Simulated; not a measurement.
A series of calculations on CH$_{3}$NO$_{2}$ and related structures

## 1. Relaxation

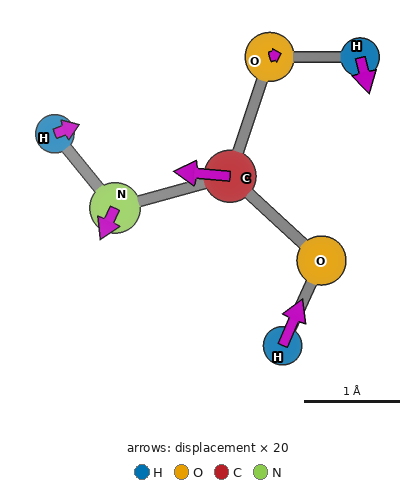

A relaxation of CH3NO2. The starting structure is drawn; purple arrows show the displacements, magnified 20 times. The two geometries are superimposed by the best rigid fit.

Style: ball-and-stick. Shown at a tilt.



The calculation used RKS PBE0-D4/def2-TZVP. Settings: force threshold 0.005 eV/Å; at most 200 steps.

### What did the optimiser do to the structure, and how much energy did it gain?

The energy falls by 5.51 kJ/mol in 5 geometry steps. The largest force component goes from 1.9 to 0.00046 eV/Å. The C atom moves most after the best rigid fit: 0.031 Å. Largest moves by element: C 0.031 Å, H 0.028 Å, N 0.019 Å, O 0.007 Å. Among the contacts that change: C–O 1.318 → 1.343 Å, H–O 0.989 → 0.965 Å, C–N 1.273 → 1.256 Å. Bond angles that change, for instance: C–N–H 114.2° → 111.3°, O–C–N 123.9° → 126.6°, O–C–O 113.6° → 111.1°.

## 2. Relaxation

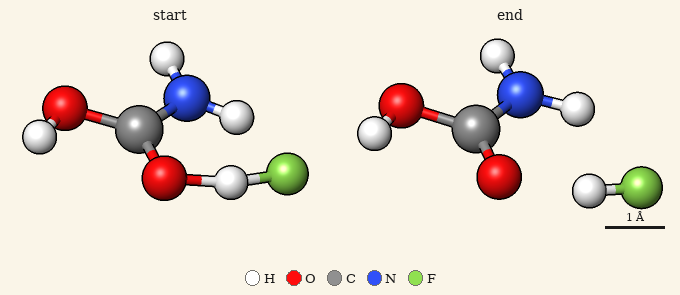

The structure of CH4FNO2 (started from a transition state, displaced along its imaginary mode) before (left) and after (right) a relaxation, at one scale.

A ball-and-stick model, seen from a free direction.

Level of theory: RKS PBE0-D4/def2-TZVP.

Input file:
```yaml
crystal:
  periodic: [false, false, false]
  atoms:
    - {symbol: H, position_ang: [0.304387, 1.037203, -1.080012]}
    - {symbol: O, position_ang: [-0.588431, 0.270280, -1.058676]}
    - {symbol: C, position_ang: [-0.391326, -0.339725, 0.014206]}
    - {symbol: O, position_ang: [-1.200531, -1.304421, 0.406227]}
    - {symbol: N, position_ang: [0.636493, -0.023393, 0.773150]}
    - {symbol: H, position_ang: [1.124371, 0.658455, 0.398480]}
    - {symbol: F, position_ang: [1.199040, 1.602042, -0.819362]}
    - {symbol: H, position_ang: [-1.885588, -1.389707, -0.273199]}
    - {symbol: H, position_ang: [0.801685, -0.510734, 1.639185]}
basis:
  gaussian: {orbitals: def2-TZVP}
hamiltonian: {xc: pbe0, dispersion: d4}
relax: {f_tol: 0.005, max_steps: 200}
```

**What changed between the two?**

F7 moves most after the best rigid fit: 0.39 Å. By element the largest moves are F 0.39 Å, H 0.35 Å, N 0.13 Å, O 0.09 Å, C 0.06 Å. Near-neighbour distances that change, for instance: H1–O2 1.177 → 1.578 Å, H1–F7 1.090 → 0.961 Å, N5–H6 0.918 → 1.009 Å, O2–C3 1.250 → 1.224 Å. Bonds break: H1–O2 (1.18 → 1.58 Å). Among the angles between lasting bonds that change: H6–N5–H9 128.5° → 121.4°, C3–N5–H6 111.0° → 117.8°, O4–C3–N5 118.9° → 113.0°. Over 9 geometry steps the energy falls by 0.834 eV. Largest force component: 5.7 eV/Å at the start, 0.0032 eV/Å at the end.

## 3. Reaction

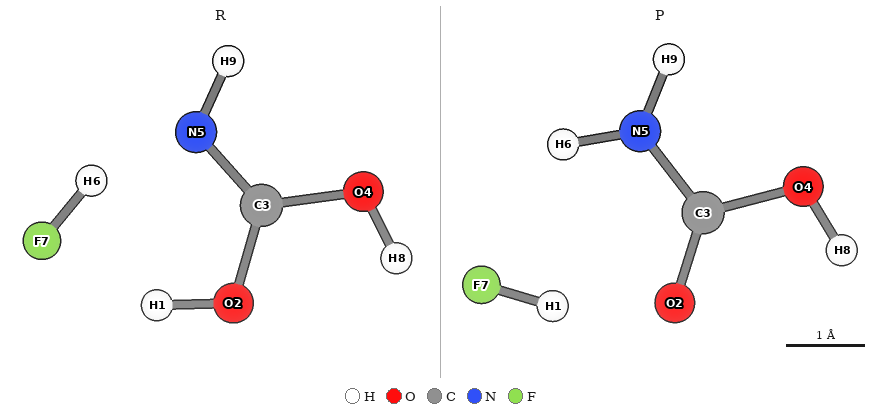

Reactant (R) and product (P) of one elementary step of CH$_{4}$FNO$_{2}$. A ball-and-stick model, seen face on.

Stationary points at PBE0-D4/def2-TZVP, single-point energies with CCSD(T)/CBS, RPA@PBE, r2SCAN0-D4, wB97X-V, wB97M-V, PBE0-D4 (def2-TZVPP where no basis is named). The energies are electronic, without zero-point or thermal terms, and both ends are the minima reached downhill from the saddle, with any fragments still in contact. CCSD(T)/CBS stands for a frozen-core estimate: MP2 correlation extrapolated from def2-TZVPP and def2-QZVPP, CCSD(T) minus MP2 from the smaller set.

R:
```xyz
9

H     0.0608    0.9024   -1.1771
O    -0.6382    0.2157   -1.0411
C    -0.3785   -0.3907    0.0997
O    -1.2492   -1.3438    0.4040
N     0.6176   -0.0791    0.8282
H     1.3306    1.0269    0.1289
F     1.4697    1.6857   -0.6200
H    -1.9105   -1.3932   -0.2974
H     0.6978   -0.6237    1.6747
```

P:
```xyz
9

H     0.4667    1.2975   -1.2507
O    -0.6489    0.2027   -1.0359
C    -0.4318   -0.3780    0.0200
O    -1.2222   -1.3622    0.4608
N     0.5852   -0.1183    0.8443
H     1.2286    0.6130    0.5824
F     1.2400    1.8515   -1.1164
H    -1.9179   -1.4702   -0.1995
H     0.7004   -0.6361    1.6949
```

### What is the transition state like, and how high is the barrier?

From R over the saddle to P, bonds form: H1–F7 (1.71 → 1.44 → 0.96 Å), N5–H6 (1.49 → 1.25 → 1.01 Å). Bonds break: H1–O2 (0.99 → 1.04 → 1.58 Å), H6–F7 (1.01 → 1.16 → 2.10 Å). The saddle has one imaginary mode, 753i cm⁻¹. With CCSD(T)/CBS the barrier is 3.1 kcal/mol from R and 18.4 kcal/mol from P, and P lies 15.4 kcal/mol below R.

| level | barrier from R (kcal/mol) | barrier from P (kcal/mol) | P less R (kcal/mol) |
| --- | --- | --- | --- |
| CCSD(T)/CBS | 3.1 | 18.4 | −15.4 |
| RPA@PBE | 3.0 | 17.8 | −14.8 |
| r2SCAN0-D4 | 1.6 | 17.0 | −15.4 |
| wB97X-V | 2.1 | 17.9 | −15.8 |
| wB97M-V | 2.5 | 17.9 | −15.4 |
| PBE0-D4 | 1.3 | 16.2 | −14.9 |

Against CCSD(T)/CBS, RPA@PBE comes closest on the barrier from R (−0.1 kcal/mol) and PBE0-D4 misses most (−1.8 kcal/mol).

Saddle geometry:

```xyz
9

H     0.1568    0.9506   -1.1319
O    -0.6076    0.2477   -1.0497
C    -0.3768   -0.3663    0.0678
O    -1.2270   -1.3215    0.3990
N     0.6292   -0.0530    0.8057
H     1.2215    0.8738    0.2136
F     1.3440    1.6184   -0.6733
H    -1.8969   -1.3842   -0.2941
H     0.7568   -0.5656    1.6629
```

The saddle point in the same view, with dashed sticks for the bonds that form or break:

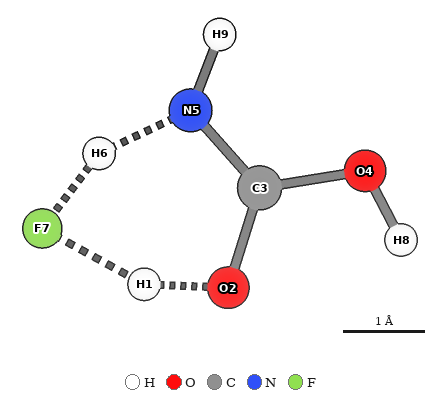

Timing: 20 of the runs behind this (inputs of 7 to 9 atoms) needed 1.4 to 60 s of wall time each (median 3.9 s), on 4 threads (processor not recorded). Among them: PBE0-D4/def2-TZVPP (3 runs, 9 atoms), 1.4 to 1.6 s each; r2SCAN0-D4/def2-TZVPP (3 runs, 9 atoms), 2.5 to 2.7 s each; wB97X-V/def2-TZVPP (3 runs, 9 atoms), 3.9 to 4 s each; PBE0-D4/def2-TZVP relaxation (7 atoms), 6.5 s; PBE0-D4/def2-TZVP (9 atoms), 18 s; PBE0-D4/def2-TZVP vibrational analysis (3 runs, 9 atoms), 58 to 60 s each. This isn't a like-for-like benchmark. The program was a development build.
